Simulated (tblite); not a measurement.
**Geometry relaxation of C$_{4}$H$_{8}$O$_{3}$SSi (part 1 of 3)**

- system: C$_{4}$H$_{8}$O$_{3}$SSi, SMILES C#C[SiH2]OCS(C)(=O)=O
- method: GFN2-xTB geometry optimisation, gas phase (tblite 0.8.0)

It belongs to a series of runs on one base structure; here: H on C replaced by SO2CH3.

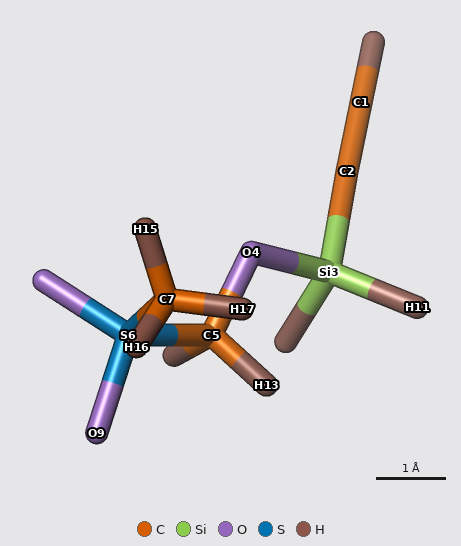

The starting structure (stick view, seen at a tilt; atoms are numbered from 1 in the order of the input).

**Input file**
```
{"job": {"kind": "relax", "xc": "GFN2-xTB", "basis": "xTB"}, "charge": 0, "multiplicity": 1}
C      4.411100    -0.810800    -0.407900
C      3.197700    -0.811800    -0.660700
Si     1.452900    -0.854100    -1.025700
O      0.567700     0.114000     0.085200
C     -0.572200     0.522500    -0.564600
S     -1.671800     1.532800     0.345700
C     -2.318700     0.800800     1.807500
O     -1.102000     2.883600     0.709800
O     -2.853700     1.815500    -0.554700
H      5.456300    -0.810400    -0.199800
H      0.954000    -2.248400    -1.068600
H      1.241800    -0.206600    -2.341700
H     -1.039000    -0.368400    -1.010800
H     -0.206100     1.167300    -1.427000
H     -1.849900     1.184300     2.736300
H     -3.411700     1.056900     1.852100
H     -2.263500    -0.305600     1.715000
```

The first line tells a small driver script what to run in tblite; the rest is the geometry in Å.

Hardware: 1 CPU thread, shared host.

Launched with:
```bash
OMP_NUM_THREADS=1 python <driver script> task.json out
```

**Output**
```
step      E/eV     max force
  0    -808.37736    7.002
  1    -808.60847   12.655
  2    -808.82318    6.251
  3    -809.12109    2.454
  4    -809.21241    0.714
  5    -809.24448    0.650
  6    -809.29918    1.021
  7    -809.33515    0.990
  8    -809.36085    0.437
  9    -809.38034    0.379
 10    -809.39615    0.448
 11    -809.40568    0.394
 12    -809.41434    0.243
 13    -809.42367    0.369
 14    -809.43579    0.401
 15    -809.44924    0.331
 16    -809.46267    0.278
 17    -809.47464    0.308
 18    -809.48532    0.313
 19    -809.49473    0.242
 20    -809.50197    0.214
 21    -809.50759    0.241
 22    -809.51250    0.221
 23    -809.51711    0.160
 24    -809.52211    0.172
 25    -809.52810    0.230
 26    -809.53512    0.317
 27    -809.54320    0.308
 28    -809.55237    0.232
 29    -809.56247    0.225
 30    -809.57404    0.262
 31    -809.58706    0.273
 32    -809.59841    0.275
 33    -809.60649    0.241
 34    -809.61076    0.473
 35    -809.61528    0.175
 36    -809.61778    0.115
 37    -809.62064    0.111
 38    -809.62283    0.122
 39    -809.62640    0.134
 40    -809.62977    0.125
 41    -809.63342    0.133
 42    -809.63703    0.166
 43    -809.64103    0.193
 44    -809.64456    0.158
 45    -809.64717    0.142
 46    -809.64933    0.129
 47    -809.65188    0.184
 48    -809.65551    0.209
 49    -809.65973    0.263
 50    -809.66362    0.157
 51    -809.66670    0.234
 52    -809.67005    0.278
 53    -809.67325    0.200
 54    -809.67688    0.122
 55    -809.67840    0.142
 56    -809.68077    0.161
 57    -809.68282    0.137
 58    -809.68473    0.089
 59    -809.68616    0.090
 60    -809.68758    0.099
 61    -809.68937    0.120
 62    -809.69168    0.105
 63    -809.69366    0.126
 64    -809.69524    0.146
 65    -809.69682    0.124
 66    -809.69839    0.120
 67    -809.69989    0.183
 68    -809.70103    0.078
 69    -809.70217    0.066
 70    -809.70331    0.082
 71    -809.70436    0.054
 72    -809.70503    0.071
 73    -809.70544    0.052
 74    -809.70588    0.054
 75    -809.70668    0.067
 76    -809.70764    0.078
 77    -809.70845    0.074
 78    -809.70911    0.063
 79    -809.70994    0.073
 80    -809.71116    0.074
 81    -809.71286    0.103
 82    -809.71489    0.129
 83    -809.71692    0.121
 84    -809.71899    0.094
 85    -809.72095    0.081
 86    -809.72221    0.090
 87    -809.72231    0.115
 88    -809.72339    0.078
 89    -809.72394    0.067
 90    -809.72568    0.080
 91    -809.72634    0.062
 92    -809.72710    0.073
 93    -809.72746    0.074
 94    -809.72797    0.074
 95    -809.72851    0.070
 96    -809.72900    0.056
 97    -809.72930    0.038
 98    -809.72953    0.044
 99    -809.72984    0.040
100    -809.73029    0.054
101    -809.73077    0.045
102    -809.73112    0.051
103    -809.73131    0.042
104    -809.73163    0.056
105    -809.73218    0.095
106    -809.73363    0.164
107    -809.73541    0.116
108    -809.73565    0.152
109    -809.73453    0.387
110    -809.73868    0.259
111    -809.73983    0.274
112    -809.74310    0.188
113    -809.73822    0.487
114    -809.74740    0.165
115    -809.75011    0.163
116    -809.75682    0.622
117    -809.76229    0.174
118    -809.76632    0.179
119    -809.77033    0.225
120    -809.77706    0.456
121    -809.77857    0.477
122    -809.79046    0.399
123    -809.79627    0.602
124    -809.79928    0.564
125    -809.80383    0.146
126    -809.80646    0.130
127    -809.80970    0.119
128    -809.81269    0.128
129    -809.81584    0.275
130    -809.81963    0.249
131    -809.82354    0.339
132    -809.82759    0.266
133    -809.83157    0.227
134    -809.83622    0.168
135    -809.84047    0.161
136    -809.84352    0.189
137    -809.84640    0.129
138    -809.84846    0.144
139    -809.85040    0.136
140    -809.85272    0.101
141    -809.85474    0.140
142    -809.85678    0.127
143    -809.85883    0.109
144    -809.86098    0.108
145    -809.86330    0.138
146    -809.86559    0.163
147    -809.86843    0.149
148    -809.87217    0.154
149    -809.87619    0.136
150    -809.88016    0.200
151    -809.88444    0.231
152    -809.87881    0.810
153    -809.89542    0.268
154    -809.90238    0.213
155    -809.92134    0.450
156    -809.93332    0.381
157    -809.94289    0.421
158    -809.94720    0.350
159    -809.95432    0.704
160    -809.95861    0.246
161    -809.96222    0.112
162    -809.96514    0.141
163    -809.96801    0.183
164    -809.97194    0.210
165    -809.97446    0.148
166    -809.97572    0.141
167    -809.97662    0.102
168    -809.97713    0.078
169    -809.97749    0.068
170    -809.97789    0.054
171    -809.97852    0.046
172    -809.97904    0.060
173    -809.97973    0.062
174    -809.98036    0.069
175    -809.98098    0.056
176    -809.98174    0.059
177    -809.98290    0.083
178    -809.98452    0.112
179    -809.98652    0.143
180    -809.98892    0.164
181    -809.99110    0.231
182    -809.99293    0.239
183    -809.99686    0.163
184    -810.00006    0.133
185    -810.00285    0.208
186    -810.00722    0.154
187    -810.00952    0.365
188    -810.01642    0.438
189    -810.02119    0.465
190    -810.02705    0.231
191    -810.03052    0.520
192    -810.03538    0.419
193    -810.03787    0.232
194    -810.03938    0.302
195    -810.04397    0.200
196    -810.04604    0.152
197    -810.04844    0.135
198    -810.05219    0.198
199    -810.05376    0.161
200    -810.05542    0.154
201    -810.05656    0.076
202    -810.05719    0.064
203    -810.05752    0.060
204    -810.05805    0.058
205    -810.05879    0.068
206    -810.05951    0.117
207    -810.06024    0.059
208    -810.06090    0.058
209    -810.06136    0.065
210    -810.06151    0.044
211    -810.06164    0.044
212    -810.06176    0.033
213    -810.06196    0.028
214    -810.06215    0.030
215    -810.06230    0.040
216    -810.06240    0.043
217    -810.06251    0.036
218    -810.06264    0.023
219    -810.06278    0.023
220    -810.06289    0.027
221    -810.06298    0.025
222    -810.06306    0.030
223    -810.06311    0.021
224    -810.06313    0.010
225    -810.06315    0.009
```

**Trajectory as extended XYZ (Å, eV, eV/Å), 28 of the 226 frames kept, from step=0 to step=225**
```
17
Properties=species:S:1:pos:R:3:forces:R:3 step=0 energy=-808.37736
C     4.4111   -0.8108   -0.4079   -3.0170  -0.0180  -0.6250
C     3.1977   -0.8118   -0.6607    5.0510   0.1030   1.3630
Si    1.4529   -0.8541   -1.0257   -1.5170   0.2900   0.0390
O     0.5677    0.1140    0.0852    0.8240  -1.0570  -0.4960
C    -0.5722    0.5225   -0.5646    1.5770  -0.3400  -1.9070
S    -1.6718    1.5328    0.3457   -2.6990   6.3420  -1.2340
C    -2.3187    0.8008    1.8075   -1.2130  -1.1790   1.4250
O    -1.1020    2.8836    0.7098   -0.1560  -3.3350  -0.3360
O    -2.8537    1.8155   -0.5547    2.2310  -1.6700   1.4460
H     5.4563   -0.8104   -0.1998   -0.5090   0.0120  -0.1230
H     0.9540   -2.2484   -1.0686   -0.0760   0.3340   0.1830
H     1.2418   -0.2066   -2.3417    0.1120  -0.1680   0.1280
H    -1.0390   -0.3684   -1.0108   -0.7460   0.5380   0.2570
H    -0.2061    1.1673   -1.4270   -1.0500  -0.2020   0.7020
H    -1.8499    1.1843    2.7363   -0.0600  -0.3650  -0.8330
H    -3.4117    1.0569    1.8521    1.0560  -0.0800  -0.1880
H    -2.2635   -0.3056    1.7150    0.1920   0.7960   0.2000
17
Properties=species:S:1:pos:R:3:forces:R:3 step=8 energy=-809.36085
C     4.4358   -0.8132   -0.3986    0.0250   0.0070   0.0570
C     3.2504   -0.7978   -0.5765    0.0430   0.0060   0.1290
Si    1.4894   -0.8671   -1.0439   -0.2950   0.0420  -0.0170
O     0.5847    0.0442   -0.0041   -0.2330   0.2330  -0.0160
C    -0.5583    0.5439   -0.5914   -0.1640  -0.0520  -0.1760
S    -1.7161    1.6255    0.3375    0.0060  -0.4170  -0.0610
C    -2.3549    0.7887    1.8163    0.0790  -0.0720   0.1110
O    -1.0178    2.8074    0.7414   -0.1290   0.2730  -0.0010
O    -2.8297    1.7202   -0.5790    0.3190   0.2480   0.1670
H     5.4614   -0.8080   -0.2043    0.3300   0.0090   0.0620
H     0.9323   -2.2128   -1.0302    0.0010  -0.2150   0.0330
H     1.2866   -0.2457   -2.3474    0.1780  -0.0310  -0.2840
H    -1.1979   -0.2551   -0.9683   -0.1760  -0.0120   0.0210
H    -0.3244    1.2108   -1.4295   -0.0550  -0.0050   0.0350
H    -1.8199    1.1469    2.6832    0.0420   0.1060   0.0340
H    -3.4060    1.0530    1.8617    0.0830  -0.0730   0.0380
H    -2.2226   -0.2798    1.7232   -0.0530  -0.0480  -0.1320
17
Properties=species:S:1:pos:R:3:forces:R:3 step=17 energy=-809.47464
C     4.4432   -0.7995   -0.3296   -0.0690  -0.0010  -0.0180
C     3.2497   -0.7912   -0.4779    0.0670   0.0600   0.0360
Si    1.5089   -0.8772   -1.0640   -0.1980   0.0560   0.0410
O     0.5075    0.0510   -0.1313   -0.0220   0.1100   0.0410
C    -0.6562    0.5531   -0.6590    0.0620   0.0490  -0.0850
S    -1.7117    1.6663    0.3581   -0.0220  -0.0270  -0.0150
C    -2.2994    0.7589    1.8268   -0.1010   0.0380  -0.0260
O    -1.0213    2.8454    0.8073   -0.0330  -0.2640  -0.1260
O    -2.8253    1.8399   -0.5452    0.0650   0.0840   0.2890
H     5.4850   -0.7990   -0.1853    0.0090   0.0160   0.1000
H     0.9758   -2.2341   -0.9844    0.0130  -0.1610  -0.0060
H     1.4753   -0.3676   -2.4364    0.0130   0.0050  -0.0690
H    -1.3630   -0.2257   -0.9669    0.0600   0.0630   0.0590
H    -0.4680    1.2156   -1.5075   -0.0030  -0.0520  -0.1310
H    -1.7615    1.1307    2.6916    0.0600  -0.1640  -0.1200
H    -3.3496    1.0062    1.9105   -0.0690   0.0330   0.0250
H    -2.1964   -0.3115    1.6835    0.1670   0.1520   0.0040
17
Properties=species:S:1:pos:R:3:forces:R:3 step=25 energy=-809.52810
C     4.4106   -0.7839   -0.2881   -0.0480   0.0350   0.0680
C     3.2173   -0.7502   -0.4338    0.0240   0.0090   0.0280
Si    1.4914   -0.8813   -1.0614   -0.0970   0.0850  -0.0220
O     0.4795    0.1115   -0.2046   -0.0700  -0.0910  -0.0850
C    -0.7073    0.5744   -0.7255    0.0090  -0.0140   0.0120
S    -1.7146    1.6865    0.3652    0.0560  -0.0010  -0.0710
C    -2.2747    0.7407    1.8239    0.1110   0.0420  -0.1100
O    -0.9401    2.8085    0.8178   -0.0860  -0.1240  -0.0830
O    -2.8818    1.9445   -0.4442    0.2020   0.0370   0.1040
H     5.4475   -0.7831   -0.1078   -0.0070   0.0160   0.0560
H     1.0154   -2.2689   -0.9613   -0.0500   0.0930   0.0470
H     1.5544   -0.4465   -2.4634   -0.1100  -0.0010   0.0070
H    -1.4180   -0.2257   -0.9611    0.0890   0.0350  -0.0260
H    -0.5411    1.1911   -1.6163   -0.1200  -0.0430   0.0670
H    -1.6897    1.0792    2.6703   -0.0360  -0.0750  -0.0310
H    -3.3278    0.9810    1.9471    0.1740  -0.0870   0.0020
H    -2.1282   -0.3162    1.6331   -0.0410   0.0850   0.0390
17
Properties=species:S:1:pos:R:3:forces:R:3 step=33 energy=-809.60649
C     4.2679   -0.6797   -0.0710   -0.0690   0.0220   0.0370
C     3.0975   -0.6107   -0.3381   -0.0220  -0.0380  -0.0770
Si    1.4303   -0.8347   -1.0864   -0.1200  -0.0370  -0.0870
O     0.3773    0.2193   -0.3949   -0.0160   0.0070  -0.1410
C    -0.8540    0.5752   -0.8832   -0.0730  -0.0170   0.0820
S    -1.6215    1.7059    0.3508    0.0030  -0.0560   0.0260
C    -2.0788    0.6605    1.7690    0.0020  -0.0260   0.0070
O    -0.6358    2.6646    0.7459    0.0340   0.0780   0.1020
O    -2.8475    2.2005   -0.2143   -0.0540   0.0090  -0.1540
H     5.2800   -0.7072    0.2100    0.0510   0.0660   0.0710
H     0.9812   -2.2132   -0.8250   -0.0500   0.0670   0.0100
H     1.4847   -0.5896   -2.5324    0.0190   0.0060   0.0060
H    -1.5220   -0.2818   -1.0057   -0.0540   0.0260   0.0030
H    -0.8323    1.1492   -1.8184    0.1860  -0.0940   0.1220
H    -1.4506    0.9147    2.6105    0.0790  -0.0310  -0.0180
H    -3.1180    0.8634    1.9910   -0.0200   0.0700  -0.0110
H    -1.9655   -0.3747    1.4823    0.1040  -0.0530   0.0220
17
Properties=species:S:1:pos:R:3:forces:R:3 step=42 energy=-809.63703
C     4.2020   -0.6362   -0.0075    0.0720   0.0170   0.0220
C     3.0631   -0.6132   -0.3893   -0.1410  -0.0380  -0.0220
Si    1.3906   -0.8469   -1.1288    0.0420  -0.0020  -0.0040
O     0.3701    0.2186   -0.4096    0.0020  -0.1190  -0.0530
C    -0.8634    0.5668   -0.8918    0.0360   0.0510   0.0240
S    -1.5972    1.7083    0.3429    0.0030  -0.0710   0.0850
C    -2.0215    0.6424    1.7533   -0.0390  -0.0530   0.0460
O    -0.5996    2.6403    0.7701    0.0350   0.1530  -0.0530
O    -2.8165    2.2251   -0.2211    0.0120  -0.0140   0.0050
H     5.1964   -0.6259    0.3378   -0.0200   0.0520   0.0320
H     0.9032   -2.1938   -0.8026   -0.0110  -0.0310  -0.0820
H     1.4358   -0.5963   -2.5765   -0.0090  -0.0490   0.0600
H    -1.5522   -0.2800   -0.9991    0.0720   0.0870   0.0020
H    -0.8000    1.1154   -1.8347   -0.0530   0.0110  -0.0060
H    -1.3675    0.8777    2.5822    0.0330   0.0630  -0.0470
H    -3.0536    0.8504    2.0028   -0.0140  -0.0240   0.0180
H    -1.8970   -0.3909    1.4619   -0.0180  -0.0330  -0.0280
17
Properties=species:S:1:pos:R:3:forces:R:3 step=50 energy=-809.66362
C     4.1256   -0.5727    0.0647   -0.0360   0.0050   0.0480
C     3.0131   -0.6464   -0.3866   -0.0410  -0.0280   0.0250
Si    1.3642   -0.9111   -1.1734    0.0040   0.0010   0.0130
O     0.3655    0.1825   -0.4663    0.0300  -0.0260   0.0170
C    -0.8646    0.5931   -0.9026    0.0720  -0.0470  -0.0550
S    -1.5609    1.7348    0.3573   -0.0550  -0.1080  -0.0780
C    -1.9570    0.6238    1.7421    0.0570  -0.0190   0.0850
O    -0.5746    2.6894    0.7697   -0.0520  -0.0910  -0.0100
O    -2.7965    2.2359   -0.1829   -0.0380   0.0310  -0.0260
H     5.0858   -0.4879    0.4929   -0.0770   0.0200  -0.0560
H     0.8430   -2.2553   -0.8737    0.0340   0.0410  -0.0340
H     1.4309   -0.6779   -2.6202    0.0070  -0.0180   0.0140
H    -1.5838   -0.2272   -0.9914   -0.0200   0.0270   0.0060
H    -0.8191    1.1287   -1.8535    0.0140   0.0870   0.0120
H    -1.2615    0.8560    2.5327    0.0420   0.0230   0.1490
H    -2.9803    0.8014    2.0479    0.0330   0.0820  -0.0220
H    -1.8367   -0.4057    1.4333    0.0270   0.0180  -0.0860
```

Time and hardware: the GFN2-xTB geometry optimisation behind this (17 atoms in its input) needed 1.7 s (wall time) on one thread of Arm Neoverse V2, with a peak memory of 0.18 GiB. The machine was shared with other jobs, which can slow a run.
